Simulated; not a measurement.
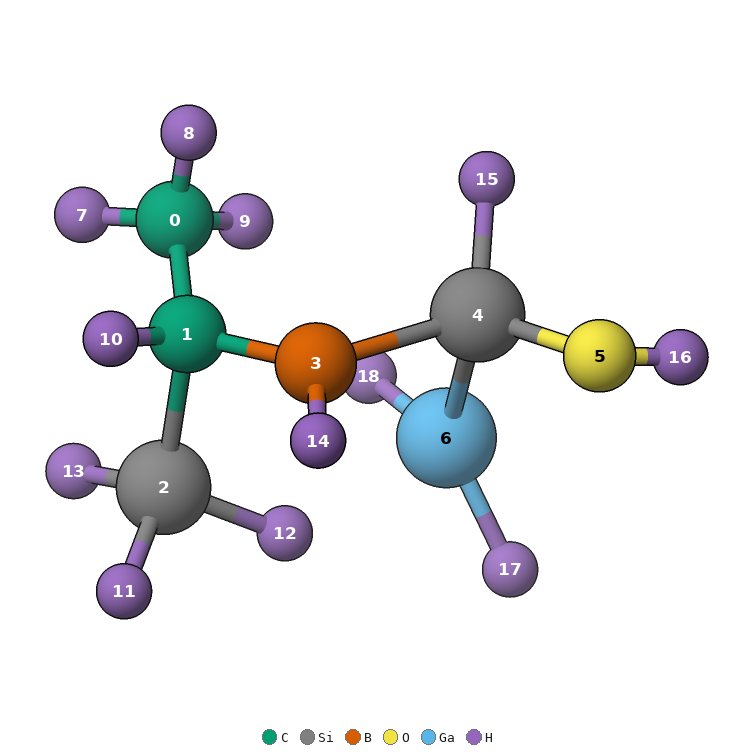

The picture shows the input geometry. Atoms are numbered from 0, in the order of the input.

Input:

```yaml
crystal:
  periodic: [false, false, false]
  atoms:
    - {symbol: C, position_ang: [0.023326, -2.099198, -0.013464]}
    - {symbol: C, position_ang: [1.025451, -1.025044, 0.408212]}
    - {symbol: Si, position_ang: [1.700286, -0.063012, -1.077651]}
    - {symbol: B, position_ang: [0.545328, 0.170237, 1.262784]}
    - {symbol: Si, position_ang: [-1.318875, 0.846924, 1.177535]}
    - {symbol: O, position_ang: [-1.550995, 2.113481, 2.230009]}
    - {symbol: Ga, position_ang: [-1.261237, 1.418628, -1.191390]}
    - {symbol: H, position_ang: [0.461148, -2.830426, -0.697311]}
    - {symbol: H, position_ang: [-0.349760, -2.638386, 0.860345]}
    - {symbol: H, position_ang: [-0.843479, -1.661987, -0.516407]}
    - {symbol: H, position_ang: [1.948974, -1.458624, 0.816974]}
    - {symbol: H, position_ang: [3.014277, 0.561326, -0.794807]}
    - {symbol: H, position_ang: [0.796557, 1.096908, -1.453030]}
    - {symbol: H, position_ang: [1.764809, -0.924506, -2.284020]}
    - {symbol: H, position_ang: [1.383917, 0.874395, 1.760693]}
    - {symbol: H, position_ang: [-2.371563, -0.196276, 1.379721]}
    - {symbol: H, position_ang: [-2.328071, 2.654913, 2.090135]}
    - {symbol: H, position_ang: [-1.056215, 2.884817, -1.726167]}
    - {symbol: H, position_ang: [-1.583878, 0.275830, -2.232173]}
basis:
  gaussian: {orbitals: def2-SVP}
hamiltonian: {xc: {name: PBE}}
md: {timestep: 0.5 fs, n_steps: 20, ensemble: nvt_langevin, temperature: 700, initial_velocities: maxwell_boltzmann, friction: 0.01, seed: 146}
```

It was started with:

```sh
dft run in.yaml --threads 2 --pin off --events-out ev --progress --plain --max-ram 22528MiB --backend cuda --devices 0, --max-vram 18GiB
```

Output (its end):

```
mean field -73086.92114173 eV, -2685.8948118642 hartree, gradient 1.8e-5 eV, S^2 0.000000; 1 other end points of the search recorded, 0 dependent functions left out
the calculation of the forces begins
reference -73086.92119291 eV, -2685.8948137449 hartree; 48, 48 occupied and 136, 136 virtual orbitals, 2056 factors
md step    20: t =    10.00 fs  T =   431.3 K  F+E_penalty+E_count = -73086.92114173 eV  E_kin = 1.059168 eV  (33 SCF iters)
Total energy: -73086.92119291 eV, -2685.8948137449 hartree
Atom 0 at    -0.005125    -2.074584    -0.074629 Å, force     0.468169    -0.985088     1.692048 eV/Å
Atom 1 at     0.968488    -0.980662     0.388571 Å, force     0.169905    -0.018954    -0.870103 eV/Å
Atom 2 at     1.706727    -0.092755    -1.097296 Å, force    -0.828815     1.115378    -2.333119 eV/Å
Atom 3 at     0.578602     0.184306     1.343337 Å, force     1.377676     1.077466     0.149863 eV/Å
Atom 4 at    -1.226911     0.827094     1.131952 Å, force    -1.299394     1.957830     2.076604 eV/Å
Atom 5 at    -1.650322     2.101716     2.318276 Å, force    -1.068309    -0.130948    -1.640148 eV/Å
Atom 6 at    -1.247856     1.416340    -1.173073 Å, force    -0.329665     0.025060    -1.613149 eV/Å
Atom 7 at     0.319540    -2.930411    -0.730360 Å, force     0.207297     0.830455     0.152318 eV/Å
Atom 8 at    -0.342223    -2.529540     0.878349 Å, force     0.008376    -0.460767     0.038859 eV/Å
Atom 9 at    -0.923336    -1.652457    -0.408495 Å, force    -1.153028     0.618477    -1.078204 eV/Å
Atom 10 at     1.852870    -1.322523     0.894116 Å, force     1.260995    -1.073506     0.360506 eV/Å
Atom 11 at     3.036569     0.615377    -1.043577 Å, force    -0.013783    -0.265249     0.262366 eV/Å
Atom 12 at     0.771064     1.180403    -1.559575 Å, force     0.291580    -0.539468     0.556928 eV/Å
Atom 13 at     1.505940    -0.783987    -2.523566 Å, force     0.407076     0.119469     1.341945 eV/Å
Atom 14 at     1.563344     0.859997     1.897740 Å, force    -1.284018    -0.889538    -0.668476 eV/Å
Atom 15 at    -2.222032    -0.282003     1.223324 Å, force    -0.305137    -0.267782     0.026838 eV/Å
Atom 16 at    -2.467932     2.642600     2.034205 Å, force     1.549865    -1.111622     0.446563 eV/Å
Atom 17 at    -1.483028     2.881268    -1.939353 Å, force     0.289557    -0.748339     0.555483 eV/Å
Atom 18 at    -1.622651     0.079058    -2.140685 Å, force     0.251654     0.747125     0.542878 eV/Å
Dipole moment:     0.306039    -0.412184    -0.041552 e Å
```

The run converged.

Run time: the run behind this (19 atoms in its input) needed 28 s on one NVIDIA H100 GPU, with 2 threads of AMD EPYC 7R13. The host and GPU were shared, so the time is rough. The program was a development build.
